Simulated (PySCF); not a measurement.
Molecule: C₆H₁₂S, SMILES SC1CCCCC1.

```xyz
19

S      2.6831    -1.1908     0.2432
C      1.1055    -0.4295    -0.2788
C     -0.0182    -1.4046     0.0640
C     -1.3798    -0.8351    -0.3231
C     -1.6194     0.5292     0.3144
C     -0.4935     1.5006    -0.0227
C      0.8683     0.9314     0.3669
H      3.4877    -0.2030    -0.2051
H      1.1382    -0.3106    -1.3758
H      0.0057    -1.6022     1.1512
H      0.1576    -2.3701    -0.4365
H     -2.1752    -1.5418    -0.0370
H     -1.4329    -0.7381    -1.4226
H     -1.6793     0.4110     1.4115
H     -2.5907     0.9383    -0.0073
H     -0.6530     2.4686     0.4789
H     -0.5054     1.7095    -1.1080
H      0.9293     0.8108     1.4628
H      1.6741     1.6286     0.0844
```

Vertical TDDFT excitations, PBE0/def2-SVPD (IEF-PCM benzene) in PySCF 2.14.0, at a PBE0-D3(BJ)/def2-SVP geometry (no frequency check).

What does its absorption spectrum look like?

The lowest singlet lies at 5.55 eV (223 nm, f = 0.007); the brightest of the first 6 is S2 at 6.19 eV (200 nm), f = 0.048, mainly HOMO → LUMO+1 (91 %). No singlet lies below 3.1 eV (beyond 400 nm), so at this level no vertical transition falls in the visible.


```
state  E (eV)  λ (nm)      f        main character
   S1    5.55     223  0.007    HOMO → LUMO (89 %)
   S2    6.19     200  0.048  HOMO → LUMO+1 (91 %)
   S3    6.89     180  0.018  HOMO → LUMO+2 (74 %)
   S4    6.98     178  0.027  HOMO → LUMO+3 (64 %)
   S5    7.17     173  0.018  HOMO → LUMO+4 (81 %)
   S6    7.72     161  0.027  HOMO → LUMO+5 (36 %)
```

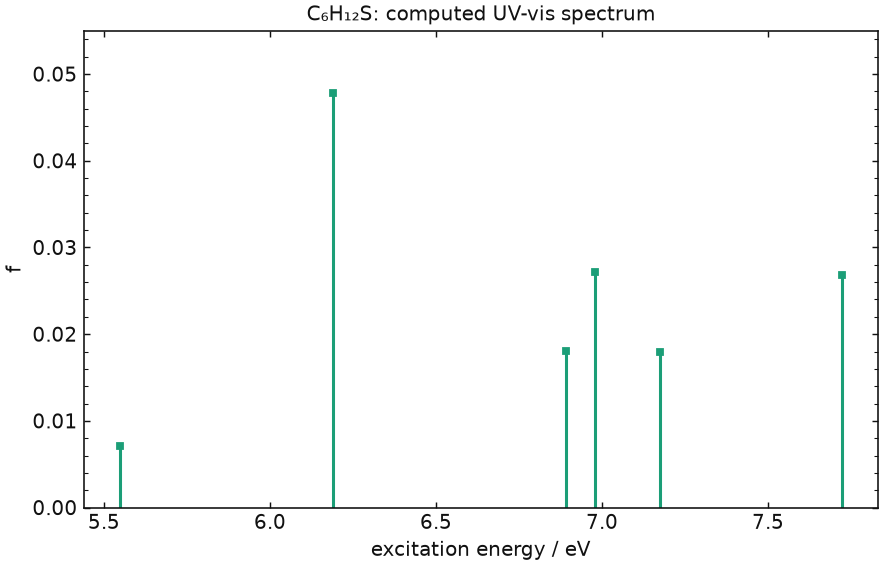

The lowest 6 singlet states are shown.

Caveats: states above the negative HOMO energy depend on the basis; one conformer of a flexible molecule; core orbitals are frozen in the response.

Timing: the TDDFT PBE0/def2-SVPD run behind this (19 atoms in its input) took 97 s (wall time) on one thread (processor not recorded).
